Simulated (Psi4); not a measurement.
# r2SCAN/def2-TZVPP (core potential) run of TlCl (SMILES [Cl][Tl])

Aim: the vertical ionisation energy of TlCl at r2SCAN/def2-TZVPP (core potential), from 2 runs. 

The calculation is run with Psi4 1.11.

1 further run of the same task is left out (it didn't finish).

### 1 The molecule

TlCl has 2 atoms, charge 0, and is taken as a singlet. As SMILES, `[Cl][Tl]`. The bond length is the measured one.

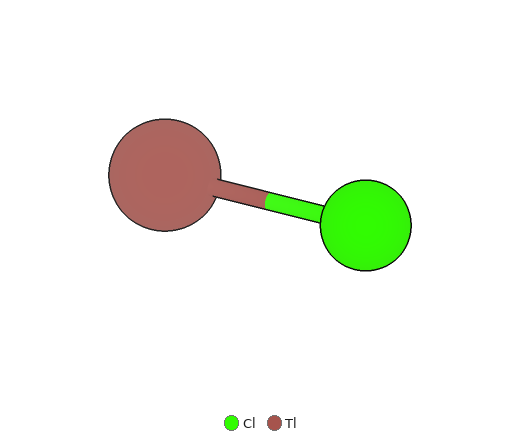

The structure, seen from a chosen angle (chlorine green, thallium brown).

### 2 A single-point energy at r2SCAN/def2-TZVPP (core potential)

Contents of input.json:

```json
{
  "schema_name": "qcschema_input",
  "schema_version": 1,
  "molecule": {
    "schema_name": "qcschema_molecule",
    "schema_version": 2,
    "symbols": ["Cl", "Tl"],
    "geometry": [0.0, 0.0, 0.0, 0.0, 0.0, 4.69564061],
    "molecular_charge": 0,
    "molecular_multiplicity": 1,
    "fix_symmetry": "c1",
    "fix_com": true,
    "fix_orientation": true
  },
  "driver": "energy",
  "model": {
    "method": "r2scan",
    "basis": "def2-TZVPP"
  },
  "keywords": {
    "puream": true,
    "e_convergence": 1e-09,
    "d_convergence": 1e-08,
    "scf_type": "pk",
    "dft_radial_points": 99,
    "dft_spherical_points": 590,
    "scf_properties": ["MAYER_INDICES", "MULLIKEN_CHARGES", "DIPOLE"]
  }
}
```

Launch:

```bash
$ psi4 --qcschema input.json -n 1 --memory 1600MB
```

stdout:

```text
[...]
    !!!  WARNING: ECP capability is in beta. Please check occupations closely.  !!!
[...]
  Running in c1 symmetry.
[...]
  Nuclear repulsion =   76.027965010720877
[...]
  Multiplicity = 1
[...]
  Nalpha       = 19
  Nbeta        = 19
[...]
    Number of basis functions: 92
[...]
   @RKS iter   1:  -632.70866799643397   -8.15850e-01   6.41903e-03 ADIIS/DIIS
[...]
   @RKS iter  12:  -632.86021799923788   -1.02318e-12   1.46240e-09 DIIS
[...]
    Orbital Energies [Eh]
    ---------------------
    Doubly Occupied:
       1A   -101.124694     2A     -9.301426     3A     -7.040832
       4A     -7.038784     5A     -7.038784     6A     -4.963147
       7A     -2.946562     8A     -2.946562     9A     -2.938811
      10A     -0.718075    11A     -0.615477    12A     -0.615477
      13A     -0.608792    14A     -0.608792    15A     -0.601966
      16A     -0.387755    17A     -0.254426    18A     -0.254426
      19A     -0.246102
[...]
  @RKS Final Energy:  -632.86021799923788
   => Energetics <=
    Nuclear Repulsion Energy =             76.0279650107208766
    One-Electron Energy =               -1089.9472490834345990
    Two-Electron Energy =                 424.3631261410542947
    DFT Exchange-Correlation Energy =     -43.3040600675784120
    Empirical Dispersion Energy =           0.0000000000000000
    VV10 Nonlocal Energy =                  0.0000000000000000
    Total Energy =                       -632.8602179992378751
[...]
 Multipole Moments:
 ------------------------------------------------------------------------------------
     Multipole            Electronic (a.u.)      Nuclear  (a.u.)        Total (a.u.)
 ------------------------------------------------------------------------------------
 L = 1.  Multiply by 2.5417464519 to convert [e a0] to [Debye]
 Dipole X            :         -0.0000000            0.0000000           -0.0000000
 Dipole Y            :         -0.0000000            0.0000000           -0.0000000
 Dipole Z            :        -96.9350576           98.6084528            1.6733952
 Magnitude           :                                                    1.6733952
[...]
  Mulliken Charges: (a.u.)
   Center  Symbol    Alpha    Beta     Spin     Total
       1    CL     8.74696  8.74696  0.00000 -0.49392
       2    TL    10.25304 10.25304  0.00000  0.49392
   Total alpha = 19.00000, Total beta = 19.00000, Total charge =  0.00000
  Mayer Bond Indices:
[...]
```

The result, in JSON:

```text
{
 "driver": "energy",
 "model": {
  "method": "r2scan",
  "basis": "def2-TZVPP"
 },
 "success": true,
 "return_result": -632.8602179992379,
 "properties": {
  "calcinfo_nbasis": 92,
  "calcinfo_nmo": 92,
  "calcinfo_nalpha": 19,
  "calcinfo_nbeta": 19,
  "calcinfo_natom": 2,
  "nuclear_repulsion_energy": 76.02796501072088,
  "return_energy": -632.8602179992379,
  "scf_one_electron_energy": -1089.9472490834346,
  "scf_two_electron_energy": 424.3631261410543,
  "scf_xc_energy": -43.30406006757841,
  "scf_dipole_moment": [-1.9063393356986257e-08, -1.2150168990767543e-08, 1.6733951931666837],
  "scf_total_energy": -632.8602179992379,
  "scf_iterations": 12
 }
}
```

Run time: 14 s. Hardware: 1 thread of Intel Xeon Platinum 8259CL at 2.50GHz (Skylake/Cascade Lake), shared host; peak memory 0.92 GiB.

### 3 The doublet cation: energy and gradient at U-r2SCAN/def2-TZVPP (core potential)

Contents of run.py:

```python
import psi4

psi4.set_memory(1600000000)
psi4.set_num_threads(1)
psi4.core.set_output_file('psi4.out', False)

m = psi4.geometry("""
1 2
Cl     0.000000     0.000000     0.000000
Tl     0.000000     0.000000     2.484826
units angstrom
symmetry c1
no_reorient
no_com
""")

options = {'basis': 'def2-TZVPP', 'reference': 'uks', 'puream': True, 'e_convergence': 1e-09, 'd_convergence': 1e-08, 'scf_type': 'pk', 'dft_radial_points': 99, 'dft_spherical_points': 590, 'maxiter': 100}
psi4.set_options(options)

e = psi4.gradient('r2scan')
print('gradient / Eh bohr^-1')
print(e.np.round(6))
for k, v in sorted(psi4.core.scalar_variables().items()):
    print(f'{k:45s} {v:18.10f}')
```

Launch:

```bash
$ python run.py
```

psi4.out:

```text
[...]
    !!!  WARNING: ECP capability is in beta. Please check occupations closely.  !!!
[...]
  Running in c1 symmetry.
[...]
  Nuclear repulsion =   76.027965020162384
[...]
  Multiplicity = 2
[...]
  Nalpha       = 19
  Nbeta        = 18
[...]
    Number of basis functions: 92
[...]
   @UKS iter   1:  -632.36553718336347   -4.68138e-01   5.48205e-03 DIIS/ADIIS
[...]
   @UKS iter  16:  -632.50149685336089   -3.85398e-11   5.44063e-09 DIIS
[...]
   @S^2 Observed:                7.599122215E-01
[...]
    Orbital Energies [Eh]
    ---------------------
    Alpha Occupied:
       1A   -101.430927     2A     -9.603073     3A     -7.355353
       4A     -7.337090     5A     -7.337090     6A     -5.226912
       7A     -3.207975     8A     -3.207842     9A     -3.207842
      10A     -1.014657    11A     -0.874576    12A     -0.874576
      13A     -0.873695    14A     -0.872820    15A     -0.872820
      16A     -0.654046    17A     -0.537158    18A     -0.520443
      19A     -0.520443
    Alpha Virtual:
      20A     -0.292292    21A     -0.292292    22A     -0.225924
      23A     -0.044855    24A     -0.039575    25A     -0.039575
[...]
  @UKS Final Energy:  -632.50149685336089
   => Energetics <=
    Nuclear Repulsion Energy =             76.0279650201623838
    One-Electron Energy =               -1079.5370686908274820
    Two-Electron Energy =                 414.0325862022628485
    DFT Exchange-Correlation Energy =     -43.0249793849585416
    Empirical Dispersion Energy =           0.0000000000000000
    VV10 Nonlocal Energy =                  0.0000000000000000
    Total Energy =                       -632.5014968533608908
[...]
 Multipole Moments:
 ------------------------------------------------------------------------------------
     Multipole            Electronic (a.u.)      Nuclear  (a.u.)        Total (a.u.)
 ------------------------------------------------------------------------------------
 L = 1.  Multiply by 2.5417464519 to convert [e a0] to [Debye]
 Dipole X            :          0.0000002            0.0000000            0.0000002
 Dipole Y            :         -0.0000000            0.0000000           -0.0000000
 Dipole Z            :        -94.1465009           98.6084528            4.4619519
 Magnitude           :                                                    4.4619519
[...]
  -Total Gradient:
     Atom            X                  Y                   Z
    ------   -----------------  -----------------  -----------------
       1       -0.000000001735    -0.000000000057    -0.000091467463
       2        0.000000001075     0.000000000164    -0.000060750696
[...]
```

The script printed:

```text
gradient / Eh bohr^-1
[[-0.0e+00 -0.0e+00 -9.1e-05]
 [ 0.0e+00  0.0e+00 -6.1e-05]]
CURRENT ENERGY                                   -632.5014968534
CURRENT REFERENCE ENERGY                         -632.5014968534
DD SOLVATION ENERGY                                 0.0000000000
DFT FUNCTIONAL TOTAL ENERGY                      -632.5014968534
DFT TOTAL ENERGY                                 -632.5014968534
DFT VV10 ENERGY                                     0.0000000000
DFT XC ENERGY                                     -43.0249793850
GRID ELECTRONS ALPHA                               19.0000002391
GRID ELECTRONS BETA                                18.0000002617
GRID ELECTRONS TOTAL                               37.0000005008
NUCLEAR REPULSION ENERGY                           76.0279650202
ONE-ELECTRON ENERGY                             -1079.5370686908
PCM POLARIZATION ENERGY                             0.0000000000
PE ENERGY                                           0.0000000000
SCF ITERATION ENERGY                             -632.5014968534
SCF ITERATIONS                                     16.0000000000
SCF TOTAL ENERGY                                 -632.5014968534
TWO-ELECTRON ENERGY                               414.0325862023
XC GRID RADIAL POINTS                              99.0000000000
XC GRID SPHERICAL POINTS                          590.0000000000
XC GRID TOTAL POINTS                           108977.0000000000
```

It took 34 s on 1 thread of Intel Xeon Platinum 8259CL at 2.50GHz (Skylake/Cascade Lake), shared host; peak memory 0.92 GiB.

### 4 Summary of results

At r2SCAN/def2-TZVPP (core potential):

| quantity | value |
| --- | --- |
| singlet TlCl: total energy | -632.86022 Eh |
| singlet TlCl: dipole moment | 4.25 D |
| singlet TlCl: HOMO energy | -6.70 eV |
| singlet TlCl: LUMO energy | -2.12 eV |
| singlet TlCl: HOMO–LUMO gap | 4.57 eV |
| doublet cation: total energy | -632.50150 Eh |
| doublet cation: HOMO energy (highest over α and β) | -13.86 eV |
| doublet cation: LUMO energy (lowest over α and β) | -12.76 eV |
| doublet cation: ⟨S²⟩ | 0.760 |
| doublet cation: largest force on an atom | 0.005 eV/Å |
| vertical ionisation energy (to the doublet cation) | 9.761 eV |

In words: The vertical ionisation energy comes to 9.76 eV (942 kJ/mol). The negative HOMO energy of the first species, 6.70 eV, lies 3.06 eV below that difference.
